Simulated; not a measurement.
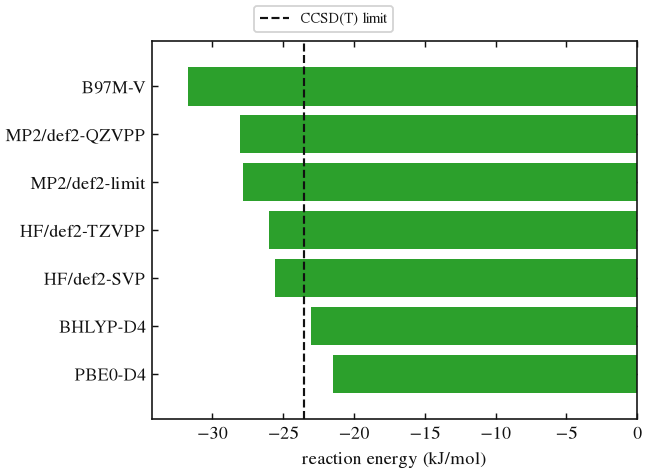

Electronic reaction energy of Ge₂H₄F₂ ([F][GeH]([F])[GeH3]) + CH₄S (CS) → CH₄F₂GeS (C[S][GeH]([F])[F]) + GeH₄ ([GeH4]) (SMILES in brackets) at several levels (functionals in def2-TZVPP unless a basis is named), isolated molecules at PBE0-D4 triple-zeta geometries, minima by their frequencies, no zero-point or thermal terms. The line is frozen-core CCSD(T) at the basis limit (MP2 extrapolated from triple and quadruple zeta, plus CCSD(T) less MP2 in a smaller set). The distance of MP2/def2-QZVPP and HF/def2-SVP to the limit includes basis error.

What range do the values span, the line included?

Answer. From −31.7 kJ/mol (B97M-V) to −21.4 kJ/mol (PBE0-D4).

Which level comes closest to the line (CCSD(T) limit), and which misses most?

Answer. Closest BHLYP-D4 (−23.0 kJ/mol), against −23.5 kJ/mol; farthest B97M-V (−31.7 kJ/mol).

Known limits of this run: no scalar relativity up to krypton; outer-core shells are correlated without core-valence functions, which makes the correlated values less sure; one conformer of each flexible molecule.
